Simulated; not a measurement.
# LuPt3 (AuCu3 type): how the settings move a single-point run

Aim: see which settings change the result for LuPt3 (AuCu3 type), by how much, and at what cost.

Program: an electronic-structure code. Level of theory: reference: DFT PBE, scalar-relativistic, plane waves, PAW. These are calculated values, not measurements.

**1. The structure to begin with**

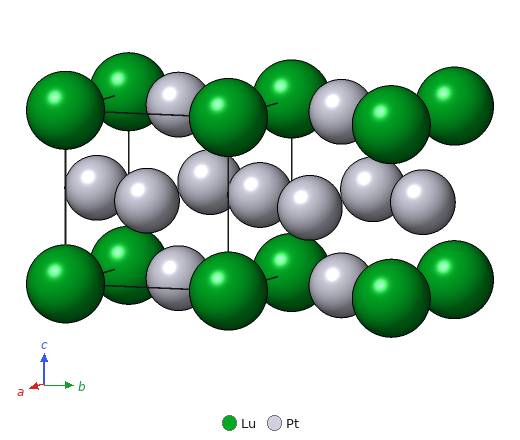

The starting structure, seen slightly off an axis (lutetium green, platinum light grey). 1×2×1 cells are drawn. Atoms on the faces are drawn again on the opposite ones.

As a file:

```
CELL_PARAMETERS angstrom
4.02700 0.00000 0.00000
0.00000 4.02700 0.00000
0.00000 0.00000 4.02700
ATOMIC_POSITIONS crystal
Lu 0.00000 0.00000 0.00000
Pt 0.00000 0.50000 0.50000
Pt 0.50000 0.50000 0.00000
Pt 0.50000 0.00000 0.50000
```

**2. The reference run**

The input, input.yaml:

```yaml
crystal:
  lattice:
    - [4.0270006643, 0.0, 0.0]
    - [0.0, 4.0270006643, 0.0]
    - [0.0, 0.0, 4.0270006643]
  atoms:
    - { symbol: Lu, position: [0.0, 0.0, 0.0] }
    - { symbol: Pt, position: [0.0, 0.5, 0.5] }
    - { symbol: Pt, position: [0.5, 0.5, 0.0] }
    - { symbol: Pt, position: [0.5, 0.0, 0.5] }
basis:
  ecutwfc: 420
  ecutrho_ratio: 4
kpoints:
  mp_grid: { grid: [8, 8, 8] }
hamiltonian:
  xc: pbe
scf:
  occupations: { method: gaussian, width: 0.05 }
output:
  forces: true
  stress: true
  eigenvalues: true
```

On the command line:

```sh
dft run input.yaml --threads 4 --pin off --max-ram 6144MiB --backend cpu --events-out ev --progress --plain --runs-dir out
```

Excerpt of the output:

```text
[...]
Basis set: ecut = 420 eV, 1309 PW (Γ), exchange–correlation on 54×54×54 points (8 copies of the dense FFT grid, shifted against one another)
[...]
k-points: 35 of 512
[...]
SCF iter   1: F=—  HF=-52305.471566 eV  |F-HF|=—  |Δ(HF+E_count)|=         —  Δρ=2.60e-3  dr2=3.16e-3  ethr=1.77e-3  ⟨swp⟩=6.6  Hψ=7551  notcnv=0  defer=1
preconditioner: auto → Kerker (q_TF=auto, 2.816 Å⁻¹)  [metal: Δε(μ)=0.008 eV  Ē_g=10.888 eV  σ=0.050 eV  W_gap=0.09  n_scr=26 (ndim 8)  ℏωp=33.5 eV  f_vac=0.000  D(μ)=5.17/eV (n_scr^D=56)]
SCF iter   2: F=—  HF=-52305.471218 eV  |F-HF|=—  |Δ(HF+E_count)|=   3.48e-4  Δρ=1.53e-3  dr2=1.41e-3  ethr=4.01e-6  ⟨swp⟩=3.1  Hψ=4332  notcnv=0  defer=29
[...]
SCF iter   6: F=—  HF=-52305.471289 eV  |F-HF|=—  |Δ(HF+E_count)|=   4.35e-6  Δρ=3.47e-5  dr2=1.07e-6  ethr=7.97e-9  ⟨swp⟩=2.2  Hψ=2972  notcnv=0  defer=29
SCF iter   7: F=-52305.471289 eV  HF=-52305.471289 eV  |F-HF|=5.33e-8  |Δ(HF+E_count)|=   6.96e-9  Δρ=1.08e-5  dr2=7.32e-8  ethr=1.27e-10  ⟨swp⟩=10.7  Hψ=11581  notcnv=0
[...]
SCF converged after 7 iterations
Free energy (F): -52305.471289 eV
[...]
E sigma→0 (E₀):  -52305.468179 eV
[...]
Fermi energy:    22.112408 eV
[...]
  P = ⅓ Tr σ = 8.7845 GPa (87.845 kbar)
[...]
```

Run time: 2 s. Hardware: 4 threads of Intel Xeon 6975P-C (Granite Rapids), shared host; peak memory 0.5 GiB.

**3. Changed: mp_grid.shift [0.5, 0.5, 0.5], preconditioner kerker_dos**

input.yaml: that of step 2 with these lines changed.

```diff
@@ -14,3 +14,3 @@
 kpoints:
-  mp_grid: { grid: [8, 8, 8] }
+  mp_grid: { grid: [8, 8, 8], shift: [0.5, 0.5, 0.5] }
 hamiltonian:
@@ -19,2 +19,3 @@
   occupations: { method: gaussian, width: 0.05 }
+  mixing: { preconditioner: kerker_dos }
 output:
@@ -22,2 +23 @@
   stress: true
-  eigenvalues: true
```

On the command line:

```sh
dft run input.yaml --threads 4 --pin off --max-ram 6144MiB --backend cpu --events-out ev --progress --plain --runs-dir out
```

Standard output:

```text
Warning: RAYON_NUM_THREADS=4 ignored (pool sized by the plan → 4); use --threads N
Engine: dft, x86_64-unknown-linux-gnu
Pseudopotentials: kind: paw
Pseudopotential: Lu, paw, valence charge 25, recommended cutoff 420 eV (normal), Lu.paw
Pseudopotential: Pt, paw, valence charge 18, recommended cutoff 420 eV (normal), Pt.paw
Functional definition: PBE
  parameter kappa = 0.804
  parameter beta = 0.06672455060314922
  exchange = pbe_x(kappa = kappa, mu = beta*pi^2/3)
  correlation = pbe_c(beta = beta)
Crystal: 4 atoms, lattice volume = 65.305 Å³
Basis set: ecut = 420 eV, 1309 PW (Γ), exchange–correlation on 54×54×54 points (8 copies of the dense FFT grid, shifted against one another)
Bands: 48, of which v1, the nominal top of the filled ones, is band 40 counted from 1 (39 counted from 0)
Symmetry: 48 space group operations
Space group: Pm-3m (ITA 221), of the structure as read, at distance tolerance 4.0e-5 Å
k-points: 20 of 512
Non-local potential: Lu, projectors of the file, l = 0: 3, l = 1: 2, l = 2: 2, l = 3: 3
Non-local potential: Pt, projectors of the file, l = 0: 3, l = 1: 2, l = 2: 2, l = 3: 1
PAW form: soft (Blöchl's): semilocal exchange-correlation on the pseudo side does not see the compensation charge
PAW one-centre angular grid: Lu, 590 points (default); XC on 64 Gauss nodes
PAW one-centre angular grid: Pt, 590 points (default); XC on 64 Gauss nodes
Initial density: superposition of atomic densities (neutral atoms: chi_scale 0, normalization atom), corrected by the library's trained network
Initial wavefunctions: pseudopotential atomic-orbital guess
Functional: x = pbe(κ = 0.804, μ = 0.2195149727645171), c = pbe(β = 0.06672455060314922)
SCF iter   1: F=—  HF=-52305.506237 eV  |F-HF|=—  |Δ(HF+E_count)|=         —  Δρ=3.02e-3  dr2=7.00e-3  ethr=1.77e-3  ⟨swp⟩=7.0  Hψ=4352  notcnv=0  defer=3
SCF iter   2: F=—  HF=-52305.505519 eV  |F-HF|=—  |Δ(HF+E_count)|=   7.19e-4  Δρ=1.55e-3  dr2=1.60e-3  ethr=8.86e-6  ⟨swp⟩=3.0  Hψ=2445  notcnv=0  defer=25
SCF iter   3: F=—  HF=-52305.505666 eV  |F-HF|=—  |Δ(HF+E_count)|=   1.47e-4  Δρ=5.38e-4  dr2=3.29e-4  ethr=2.02e-6  ⟨swp⟩=2.2  Hψ=1487  notcnv=0  defer=25
SCF iter   4: F=—  HF=-52305.505672 eV  |F-HF|=—  |Δ(HF+E_count)|=   6.23e-6  Δρ=3.05e-4  dr2=4.37e-5  ethr=4.16e-7  ⟨swp⟩=3.1  Hψ=1882  notcnv=0  defer=25
SCF iter   5: F=—  HF=-52305.505608 eV  |F-HF|=—  |Δ(HF+E_count)|=   6.41e-5  Δρ=1.78e-4  dr2=1.76e-5  ethr=5.54e-8  ⟨swp⟩=3.0  Hψ=1931  notcnv=0  defer=25
SCF iter   6: F=—  HF=-52305.505631 eV  |F-HF|=—  |Δ(HF+E_count)|=   2.27e-5  Δρ=3.76e-5  dr2=7.74e-7  ethr=2.22e-8  ⟨swp⟩=2.0  Hψ=1469  notcnv=0  defer=25
SCF iter   7: F=-52305.505631 eV  HF=-52305.505631 eV  |F-HF|=4.98e-9  |Δ(HF+E_count)|=   9.48e-8  Δρ=1.01e-5  dr2=6.56e-8  ethr=1.27e-10  ⟨swp⟩=5.8  Hψ=5683  notcnv=0
SCF 1 converged in 7 iterations: F = -52305.505631 eV  dr2 = 6.56e-8
SCF converged after 7 iterations
Free energy (F): -52305.505631 eV
Harris-Foulkes:  -52305.505631 eV  (|F-HF|=4.98e-9)
Internal energy: -52305.501501 eV  (E = F + TS)
E sigma→0 (E₀):  -52305.503566 eV
Entropy (-TS):   -0.004130 eV (-1.033 meV/atom)
Fermi energy:    22.052735 eV
--- Per-component energies (eV) ---
  E_band       = -208.437918
  E_kinetic    = 2342.653940
  E_local      = -10241.647362  (includes V_loc(G=0)·N_el)
  E_nonlocal   = 1174.488138
  E_hartree    = 4103.571820
  E_xc         = -1009.168796
  E_vxc        = -1174.329776  (∫ρ·V_xc dr)
  E_paw        = -35737.544003  (= ΣΔE_a)
  E_vpaw       = -516.748012  (= ΣTr[D̂ρ^β])
  E_aug_tail   = 0.000724  (compensation charges beyond the density's cutoff)
  E_ewald      = -12937.855962
  E_smearing   = -0.004130  (= −TS)
  E_closure    = -0.000000  (closes the sum)
  Σ components = -52305.505631   (vs F -52305.505631, Δ=0.00e0)
--- Forces (eV/Å), atoms counted from 1 ---
  atom   1  Lu     0.00000000    -0.00000000     0.00000000
  atom   2  Pt     0.00000000     0.00000000     0.00000000
  atom   3  Pt     0.00000000     0.00000000    -0.00000000
  atom   4  Pt     0.00000000    -0.00000000     0.00000000
  max |Σ_I F_I| component: 1.68e-28 eV/Å
--- Stress (GPa, compression-positive) ---
        8.505708      -0.000000       0.000000
       -0.000000       8.505708       0.000000
        0.000000       0.000000       8.505708
  P = ⅓ Tr σ = 8.5057 GPa (85.057 kbar)
```

Wall time 0.61 s (4 threads of Intel Xeon 6975P-C (Granite Rapids), shared host); peak memory 0.46 GiB.

Changing the k-point mesh and mixing moves the energy by -8.6 meV/atom. The energy is not variational in the mesh, so the sign tells nothing. Of the settings changed, the mesh is the one that moves energies this far. Cost: 0.61 s against 2 s.

**4. Changed: basis.precision f64, mp_grid.grid [10, 10, 10], eigensolver.kind davidson**

input.yaml: that of step 2 with these lines changed.

```diff
@@ -13,4 +13,5 @@
   ecutrho_ratio: 4
+  precision: f64
 kpoints:
-  mp_grid: { grid: [8, 8, 8] }
+  mp_grid: { grid: [10, 10, 10] }
 hamiltonian:
@@ -19,2 +20,3 @@
   occupations: { method: gaussian, width: 0.05 }
+  eigensolver: { kind: davidson }
 output:
@@ -22,2 +24 @@
   stress: true
-  eigenvalues: true
```

On the command line:

```sh
dft run input.yaml --threads 4 --pin off --max-ram 6144MiB --backend cpu --events-out ev --progress --plain --runs-dir out
```

Standard output:

```text
Warning: RAYON_NUM_THREADS=4 ignored (pool sized by the plan → 4); use --threads N
Engine: dft, x86_64-unknown-linux-gnu
Pseudopotentials: kind: paw
Pseudopotential: Lu, paw, valence charge 25, recommended cutoff 420 eV (normal), Lu.paw
Pseudopotential: Pt, paw, valence charge 18, recommended cutoff 420 eV (normal), Pt.paw
Functional definition: PBE
  parameter kappa = 0.804
  parameter beta = 0.06672455060314922
  exchange = pbe_x(kappa = kappa, mu = beta*pi^2/3)
  correlation = pbe_c(beta = beta)
Crystal: 4 atoms, lattice volume = 65.305 Å³
Basis set: ecut = 420 eV, 1309 PW (Γ), exchange–correlation on 54×54×54 points (8 copies of the dense FFT grid, shifted against one another)
Bands: 48, of which v1, the nominal top of the filled ones, is band 40 counted from 1 (39 counted from 0)
Symmetry: 48 space group operations
Space group: Pm-3m (ITA 221), of the structure as read, at distance tolerance 4.0e-5 Å
k-points: 56 of 1000
Non-local potential: Lu, projectors of the file, l = 0: 3, l = 1: 2, l = 2: 2, l = 3: 3
Non-local potential: Pt, projectors of the file, l = 0: 3, l = 1: 2, l = 2: 2, l = 3: 1
PAW form: soft (Blöchl's): semilocal exchange-correlation on the pseudo side does not see the compensation charge
PAW one-centre angular grid: Lu, 590 points (default); XC on 64 Gauss nodes
PAW one-centre angular grid: Pt, 590 points (default); XC on 64 Gauss nodes
Initial density: superposition of atomic densities (neutral atoms: chi_scale 0, normalization atom), corrected by the library's trained network
Initial wavefunctions: pseudopotential atomic-orbital guess
Functional: x = pbe(κ = 0.804, μ = 0.2195149727645171), c = pbe(β = 0.06672455060314922)
SCF iter   1: F=—  HF=-52305.503513 eV  |F-HF|=—  |Δ(HF+E_count)|=         —  Δρ=3.50e-3  dr2=9.90e-3  ethr=1.77e-3  ⟨swp⟩=6.1  Hψ=11193  notcnv=0
preconditioner: auto → Kerker (q_TF=auto, 2.816 Å⁻¹)  [metal: Δε(μ)=0.014 eV  Ē_g=10.878 eV  σ=0.050 eV  W_gap=0.16  n_scr=26 (ndim 8)  ℏωp=33.5 eV  f_vac=0.000  D(μ)=2.57/eV (n_scr^D=18)]
SCF iter   2: F=—  HF=-52305.503452 eV  |F-HF|=—  |Δ(HF+E_count)|=   6.13e-5  Δρ=1.74e-3  dr2=2.35e-3  ethr=1.25e-5  ⟨swp⟩=3.5  Hψ=6070  notcnv=0  defer=4
SCF iter   3: F=—  HF=-52305.503419 eV  |F-HF|=—  |Δ(HF+E_count)|=   3.30e-5  Δρ=6.01e-4  dr2=4.40e-4  ethr=2.98e-6  ⟨swp⟩=3.3  Hψ=5462  notcnv=0  defer=1
SCF iter   4: F=—  HF=-52305.503309 eV  |F-HF|=—  |Δ(HF+E_count)|=   1.10e-4  Δρ=4.06e-4  dr2=1.26e-4  ethr=5.57e-7  ⟨swp⟩=4.0  Hψ=6546  notcnv=0  defer=1
SCF iter   5: F=—  HF=-52305.503246 eV  |F-HF|=—  |Δ(HF+E_count)|=   6.23e-5  Δρ=1.45e-4  dr2=1.88e-5  ethr=1.59e-7  ⟨swp⟩=4.0  Hψ=6021  notcnv=0
iter 6 solved again at ethr=9.51e-10 eV; its pass at ethr=2.38e-8 eV (dr2=7.51e-7 eV) is discarded
SCF iter   6: F=—  HF=-52305.503265 eV  |F-HF|=—  |Δ(HF+E_count)|=   1.89e-5  Δρ=3.24e-5  dr2=7.69e-7  ethr=9.51e-10  ⟨swp⟩=2.8  Hψ=10436  notcnv=0
SCF iter   7: F=-52305.503265 eV  HF=-52305.503265 eV  |F-HF|=1.09e-8  |Δ(HF+E_count)|=   1.41e-7  Δρ=6.55e-6  dr2=3.79e-8  ethr=9.51e-10  ⟨swp⟩=3.1  Hψ=5988  notcnv=0
SCF 1 converged in 7 iterations: F = -52305.503265 eV  dr2 = 3.79e-8
  Residual-converged pass: ⟨swp⟩=3.9  Hψ=6312  notcnv=0  max |occ|·‖R‖ = 6.6e-6 eV (tolerance 6.7e-6 eV)  dr2=3.76e-8  dr2_onsite=2.57e-9  max |Δocc| = 2.5e-9
SCF converged after 7 iterations
Free energy (F): -52305.503265 eV
Harris-Foulkes:  -52305.503265 eV  (|F-HF|=1.09e-8)
Internal energy: -52305.499951 eV  (E = F + TS)
E sigma→0 (E₀):  -52305.501608 eV
Entropy (-TS):   -0.003314 eV (-0.828 meV/atom)
Fermi energy:    22.051084 eV
--- Per-component energies (eV) ---
  E_band       = -208.886754
  E_kinetic    = 2342.403643
  E_local      = -10240.877627  (includes V_loc(G=0)·N_el)
  E_nonlocal   = 1174.363777
  E_hartree    = 4103.092116
  E_xc         = -1009.140645
  E_vxc        = -1174.293885  (∫ρ·V_xc dr)
  E_paw        = -35737.485978  (= ΣΔE_a)
  E_vpaw       = -516.665074  (= ΣTr[D̂ρ^β])
  E_aug_tail   = 0.000724  (compensation charges beyond the density's cutoff)
  E_ewald      = -12937.855962
  E_smearing   = -0.003314  (= −TS)
  E_closure    = 0.000000  (closes the sum)
  Σ components = -52305.503265   (vs F -52305.503265, Δ=0.00e0)
--- Forces (eV/Å), atoms counted from 1 ---
  atom   1  Lu     0.00000000    -0.00000000     0.00000000
  atom   2  Pt     0.00000000    -0.00000000    -0.00000000
  atom   3  Pt     0.00000000     0.00000000    -0.00000000
  atom   4  Pt     0.00000000    -0.00000000     0.00000000
  max |Σ_I F_I| component: 2.22e-28 eV/Å
--- Stress (GPa, compression-positive) ---
        8.405833      -0.000000      -0.000000
        0.000000       8.405833      -0.000000
        0.000000       0.000000       8.405833
  P = ⅓ Tr σ = 8.4058 GPa (84.058 kbar)
```

It took 1.5 s on 4 threads of Intel Xeon 6975P-C (Granite Rapids), shared host; peak memory 0.52 GiB.

Changing the arithmetic precision, k-point mesh and solver moves the energy by -8.0 meV/atom, and the pressure goes from 8.8 to 8.4 GPa. The energy is not variational in the mesh, so the sign tells nothing. Of the settings changed, the mesh is the one that moves energies this far.

**5. Changing settings: mp_grid.grid [12, 12, 12]**

input.yaml: that of step 2 with these lines changed.

```diff
@@ -14,3 +14,3 @@
 kpoints:
-  mp_grid: { grid: [8, 8, 8] }
+  mp_grid: { grid: [12, 12, 12] }
 hamiltonian:
@@ -22,2 +22 @@
   stress: true
-  eigenvalues: true
```

On the command line:

```sh
dft run input.yaml --threads 4 --pin off --max-ram 6144MiB --backend cpu --events-out ev --progress --plain --runs-dir out
```

Standard output:

```text
Warning: RAYON_NUM_THREADS=4 ignored (pool sized by the plan → 4); use --threads N
Engine: dft, x86_64-unknown-linux-gnu
Pseudopotentials: kind: paw
Pseudopotential: Lu, paw, valence charge 25, recommended cutoff 420 eV (normal), Lu.paw
Pseudopotential: Pt, paw, valence charge 18, recommended cutoff 420 eV (normal), Pt.paw
Functional definition: PBE
  parameter kappa = 0.804
  parameter beta = 0.06672455060314922
  exchange = pbe_x(kappa = kappa, mu = beta*pi^2/3)
  correlation = pbe_c(beta = beta)
Crystal: 4 atoms, lattice volume = 65.305 Å³
Basis set: ecut = 420 eV, 1309 PW (Γ), exchange–correlation on 54×54×54 points (8 copies of the dense FFT grid, shifted against one another)
Bands: 48, of which v1, the nominal top of the filled ones, is band 40 counted from 1 (39 counted from 0)
Symmetry: 48 space group operations
Space group: Pm-3m (ITA 221), of the structure as read, at distance tolerance 4.0e-5 Å
k-points: 84 of 1728
Non-local potential: Lu, projectors of the file, l = 0: 3, l = 1: 2, l = 2: 2, l = 3: 3
Non-local potential: Pt, projectors of the file, l = 0: 3, l = 1: 2, l = 2: 2, l = 3: 1
PAW form: soft (Blöchl's): semilocal exchange-correlation on the pseudo side does not see the compensation charge
PAW one-centre angular grid: Lu, 590 points (default); XC on 64 Gauss nodes
PAW one-centre angular grid: Pt, 590 points (default); XC on 64 Gauss nodes
Initial density: superposition of atomic densities (neutral atoms: chi_scale 0, normalization atom), corrected by the library's trained network
Initial wavefunctions: pseudopotential atomic-orbital guess
Functional: x = pbe(κ = 0.804, μ = 0.2195149727645171), c = pbe(β = 0.06672455060314922)
SCF iter   1: F=—  HF=-52305.489145 eV  |F-HF|=—  |Δ(HF+E_count)|=         —  Δρ=2.47e-3  dr2=2.53e-3  ethr=1.77e-3  ⟨swp⟩=6.6  Hψ=18058  notcnv=0  defer=13
preconditioner: auto → Kerker (q_TF=auto, 2.816 Å⁻¹)  [metal: Δε(μ)=0.009 eV  Ē_g=10.871 eV  σ=0.050 eV  W_gap=0.10  n_scr=26 (ndim 8)  ℏωp=33.5 eV  f_vac=0.000  D(μ)=3.29/eV (n_scr^D=26)]
SCF iter   2: F=—  HF=-52305.488639 eV  |F-HF|=—  |Δ(HF+E_count)|=   5.06e-4  Δρ=1.48e-3  dr2=1.07e-3  ethr=3.20e-6  ⟨swp⟩=3.2  Hψ=10791  notcnv=0  defer=102
SCF iter   3: F=—  HF=-52305.488806 eV  |F-HF|=—  |Δ(HF+E_count)|=   1.67e-4  Δρ=2.79e-4  dr2=7.56e-5  ethr=1.35e-6  ⟨swp⟩=2.0  Hψ=6311  notcnv=0  defer=102
SCF iter   4: F=—  HF=-52305.488817 eV  |F-HF|=—  |Δ(HF+E_count)|=   1.12e-5  Δρ=1.61e-4  dr2=1.31e-5  ethr=9.56e-8  ⟨swp⟩=2.0  Hψ=6880  notcnv=0  defer=102
SCF iter   5: F=—  HF=-52305.488823 eV  |F-HF|=—  |Δ(HF+E_count)|=   5.50e-6  Δρ=1.24e-4  dr2=9.81e-6  ethr=1.66e-8  ⟨swp⟩=3.0  Hψ=7801  notcnv=0  defer=102
SCF iter   6: F=—  HF=-52305.488815 eV  |F-HF|=—  |Δ(HF+E_count)|=   8.05e-6  Δρ=2.83e-5  dr2=2.72e-7  ethr=1.24e-8  ⟨swp⟩=3.0  Hψ=7614  notcnv=0  defer=102
SCF iter   7: F=—  HF=-52305.488815 eV  |F-HF|=—  |Δ(HF+E_count)|=   5.08e-8  Δρ=1.34e-5  dr2=6.58e-8  ethr=1.27e-10  ⟨swp⟩=6.4  Hψ=20919  notcnv=0
SCF iter   8: F=-52305.488815 eV  HF=-52305.488815 eV  |F-HF|=2.18e-10  |Δ(HF+E_count)|=   5.27e-8  Δρ=5.39e-6  dr2=1.29e-8  ethr=8.33e-11  ⟨swp⟩=5.0  Hψ=16466  notcnv=0
SCF 1 converged in 8 iterations: F = -52305.488815 eV  dr2 = 1.29e-8
SCF converged after 8 iterations
Free energy (F): -52305.488815 eV
Harris-Foulkes:  -52305.488815 eV  (|F-HF|=2.18e-10)
Internal energy: -52305.484840 eV  (E = F + TS)
E sigma→0 (E₀):  -52305.486828 eV
Entropy (-TS):   -0.003974 eV (-0.994 meV/atom)
Fermi energy:    22.095874 eV
--- Per-component energies (eV) ---
  E_band       = -207.959373
  E_kinetic    = 2342.949447
  E_local      = -10242.434532  (includes V_loc(G=0)·N_el)
  E_nonlocal   = 1174.611928
  E_hartree    = 4104.041895
  E_xc         = -1009.195617
  E_vxc        = -1174.362896  (∫ρ·V_xc dr)
  E_paw        = -35737.602724  (= ΣΔE_a)
  E_vpaw       = -516.809013  (= ΣTr[D̂ρ^β])
  E_aug_tail   = 0.000725  (compensation charges beyond the density's cutoff)
  E_ewald      = -12937.855962
  E_smearing   = -0.003974  (= −TS)
  E_closure    = 0.000000  (closes the sum)
  Σ components = -52305.488815   (vs F -52305.488815, Δ=0.00e0)
--- Forces (eV/Å), atoms counted from 1 ---
  atom   1  Lu     0.00000000    -0.00000000     0.00000000
  atom   2  Pt     0.00000000     0.00000000     0.00000000
  atom   3  Pt     0.00000000    -0.00000000    -0.00000000
  atom   4  Pt     0.00000000    -0.00000000     0.00000000
  max |Σ_I F_I| component: 2.50e-28 eV/Å
--- Stress (GPa, compression-positive) ---
        8.723935       0.000000      -0.000000
       -0.000000       8.723935       0.000000
        0.000000       0.000000       8.723935
  P = ⅓ Tr σ = 8.7239 GPa (87.239 kbar)
```

It took 2 s on 4 threads of Intel Xeon 6975P-C (Granite Rapids), shared host; peak memory 0.58 GiB.

Changing the k-point mesh moves the energy by -4.4 meV/atom. The energy is not variational in the mesh, so the sign tells nothing.

**6. All runs together**

| run | ending | energy change | pressure (GPa) | gap (eV) | force (eV/Å) | cycles | time |
| --- | --- | --- | --- | --- | --- | --- | --- |
| reference | converged | 0 | 8.8 | 0.00 | 0.00 | 7 | 2 s |
| 1: mp_grid.shift [0.5, 0.5, 0.5], preconditioner kerker_dos | converged | -8.6 meV/atom | 8.5 | 0.00 | 0.00 | 7 | 0.61 s |
| 2: basis.precision f64, mp_grid.grid [10, 10, 10], eigensolver.kind davidson | converged | -8.0 meV/atom | 8.4 | 0.00 | 0.00 | 7 | 1.5 s |
| 3: mp_grid.grid [12, 12, 12] | converged | -4.4 meV/atom | 8.7 | 0.00 | 0.00 | 8 | 2 s |

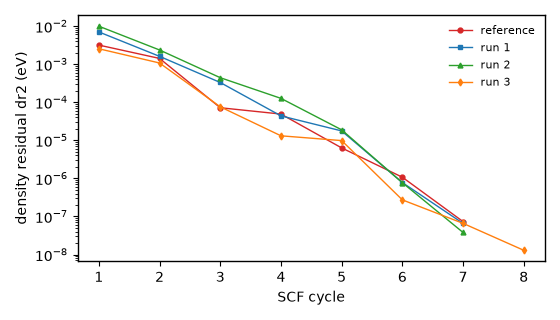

Residual by cycle in the longest SCF loop of each run; runs are numbered as in the table.

Of the converged runs whose energies compare with the reference's, «mp_grid.shift [0.5, 0.5, 0.5], preconditioner kerker_dos» moves the energy most (-8.6 meV/atom) and «mp_grid.grid [12, 12, 12]» least (-4.4 meV/atom). The pressure spans 8.4 to 8.8 GPa over the reference and the converged variants.
